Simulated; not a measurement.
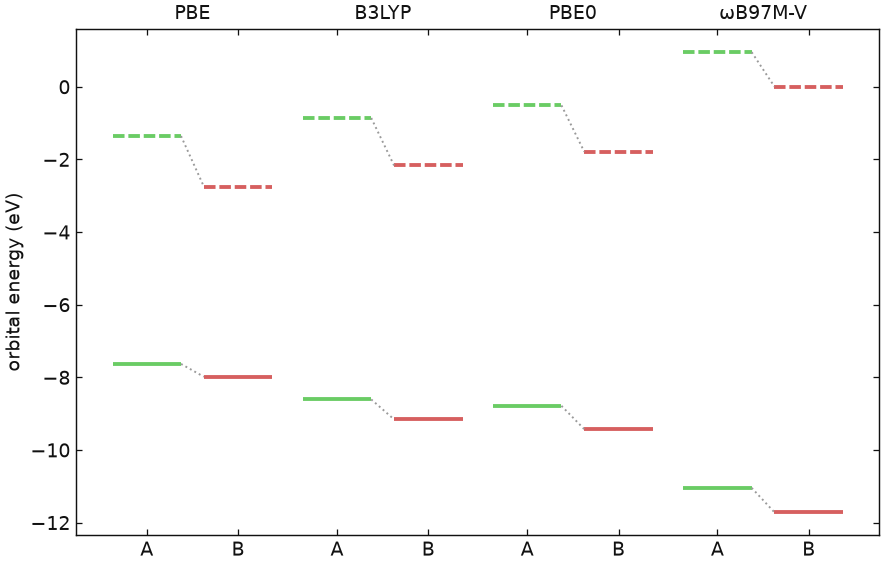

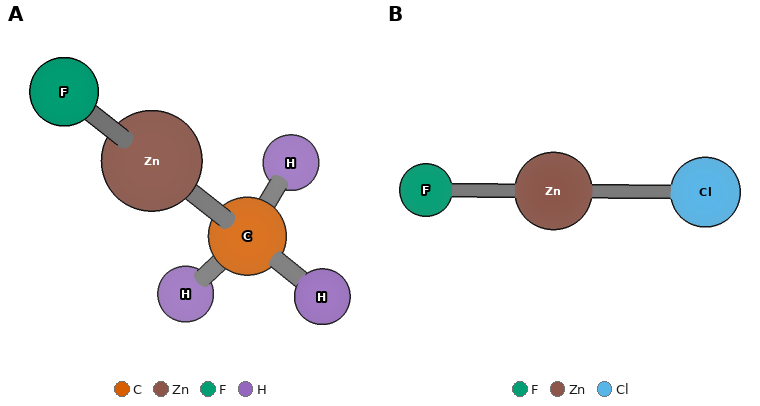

One change: A, CH₃FZn (SMILES [CH3][Zn][F]), becomes B, ZnClF (SMILES [F][Zn][Cl]). CH₃ on Zn is replaced by Cl. HOMO (solid) and LUMO (dashed) computed in def2-TZVPP at PBE0-D4/def2-TZVP geometries, both minima by their frequencies, gas phase. Empty levels above zero depend strongly on the basis.

What does the change do to HOMO and LUMO?

PBE: the HOMO falls by 0.35 eV, the LUMO falls by 1.39 eV, and the separation goes from 6.27 to 5.24 eV. B3LYP: the HOMO falls by 0.55 eV, the LUMO falls by 1.31 eV, and the separation goes from 7.75 to 6.99 eV. PBE0: the HOMO falls by 0.64 eV, the LUMO falls by 1.28 eV, and the separation goes from 8.27 to 7.64 eV. ωB97M-V: the HOMO falls by 0.67 eV, the LUMO falls by 0.95 eV, and the separation goes from 12.00 to 11.72 eV.

Do the functionals agree on the effect?

They agree on the direction for both levels; the HOMO shift lies between −0.67 and −0.35 eV and the LUMO shift between −1.39 and −0.95 eV, while the separations themselves differ by up to 6.5 eV between functionals.
